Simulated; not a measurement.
# The band structure of Hf₂CO₂ MXene bilayer

Hf₂CO₂ MXene bilayer, with a = 3.297 Å in the plane. The bands below were taken from a PBE calculation by the program (a plane-wave cutoff of 420 eV and 18 × 18 × 1 k-points). Zero is the top of the valence band.

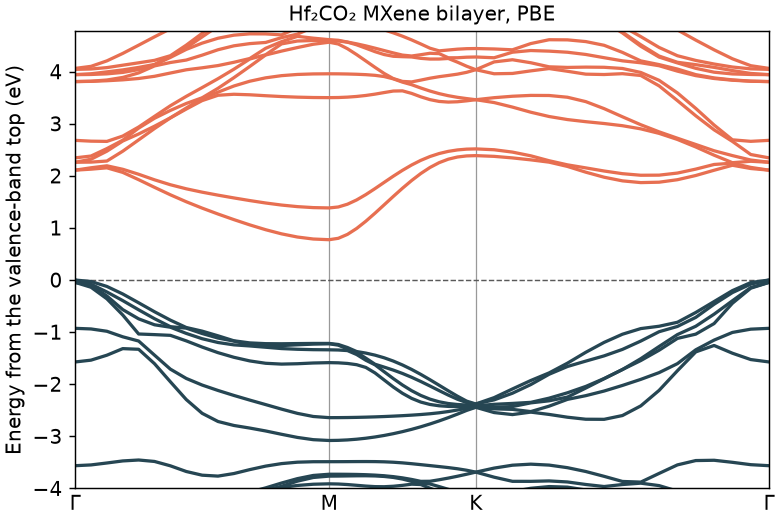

On the lines shown, the highest filled state is at Γ, the lowest empty one at M. The gap between them is 0.77 eV and indirect; the smallest vertical gap is 1.99 eV, at M. The uppermost set of filled bands, six in number, spans 3.1 eV on these lines. Spin–orbit coupling is left out.

Measured cost: 89 s on 4 threads of Intel Xeon at 2.50GHz (Skylake/Cascade Lake), shared host (SCF, bands and DOS, PBE-D3(BJ), Hf2CO2, 10 atoms, k-mesh 18×18×1, cutoff 420 eV).
